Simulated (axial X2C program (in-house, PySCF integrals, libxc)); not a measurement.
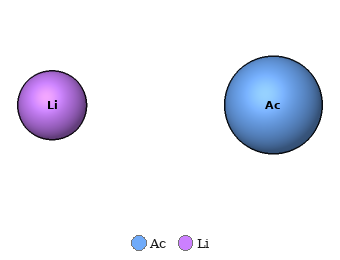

Figure 1. The molecule at the reference distance of 3.484 Å.

# Relativistic diatomic calculation, with input and output: AcLi⁺

AcLi⁺, single determinant with Ω = 3/2 (not the lowest found). The distance is the PBE0 minimum at charge 1. Computed at this level: expectation values, HF and Kohn-Sham, two-component X2C with atomic mean-field Coulomb and Gaunt terms, Ac dyall-cv3z, Li dyall-cv3z (cores contracted) (axial X2C program (in-house, PySCF integrals, libxc)).

### Input file
```
{"zs": [89, 3], "q": 1, "bas": ["dyall-cv3z", "dyall-cv3z"], "r0": 3.19, "levels": ["PBE0", "HF", "BP86", "B3LYP", "TPSSh"], "nst": 2}
```

The line is the task of a batch: nuclear charges, charge, bases, the levels to run, a first guess of the distance and further settings. This report covers the levels named above. The log is that of the reference distance, started from orbitals converged before.

Hardware: 1 thread of AMD EPYC (Zen 2), 12 GiB of memory available, shared host.

Launched within a batch (the task file carries these settings):
```bash
python <driver script> task.json out
```

### Output
```
two-component X2C + atomic mean field  PBE0
basis functions 243  fitting functions 1127  grid points 5089
iter        total energy     max residual
   1     -25739.538346595     6.83e-05
   2     -25739.538346595     9.34e-07
converged
one-electron -35018.64017622  Coulomb 9724.33190408  exact exchange -112.91315333  xc functional -345.77000480  nuclear repulsion 40.55405147  atomic mean-field constant -27.10096779
```

### Expectation values by level of theory

```tsv
quantity	PBE0	HF	BP86	B3LYP	TPSSh
effective field for an electron dipole moment (GV/cm)	23.6	108	13.3	14.1	15.9
field gradient at the first nucleus (a.u.)	0.924	−0.390	0.902	0.795	0.915
field gradient at the second nucleus (a.u.)	−0.0134	−0.0103	−0.0135	−0.0125	−0.0135
A∥/gI, first nucleus (MHz)	−1850	−3790	−1480	−890	−1740
A∥/gI, second nucleus (MHz)	15.4	29.6	12.7	9.67	14.9
```

Each column comes from one determinant, in a basis with contracted cores. The levels disagree widely: the effective field runs from 13.3 to 108 GV/cm, A∥/gI at the first nucleus runs from −3790 to −890 MHz, A∥/gI at the second nucleus runs from 9.67 to 29.6 MHz and the field gradient at the first nucleus runs from −0.390 to 0.924 a.u. They may not all have settled in the same state, and these values aren't reliable properties of the molecule.

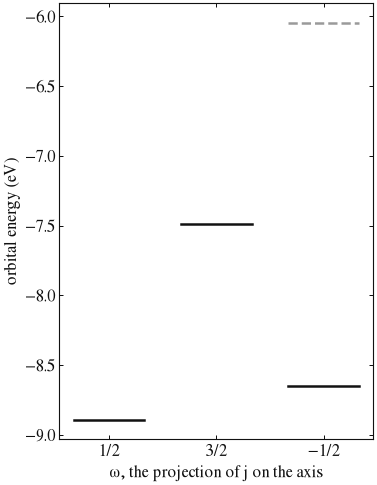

Figure 2. Orbital energies (PBE0) near the frontier at 3.48 Å, filled (solid) and empty (dashed). The highest filled spinor (3/2; 99 % Ac d) lies at −7.49 eV, the lowest empty one (−1/2; 61 % Ac d, 16 % Li s) at −6.05 eV.

### Summary

| quantity | value |
| --- | --- |
| outcome | converged; the levels of theory disagree widely |
| wall time | 7.8 s |
| peak memory | 0.46 GiB |
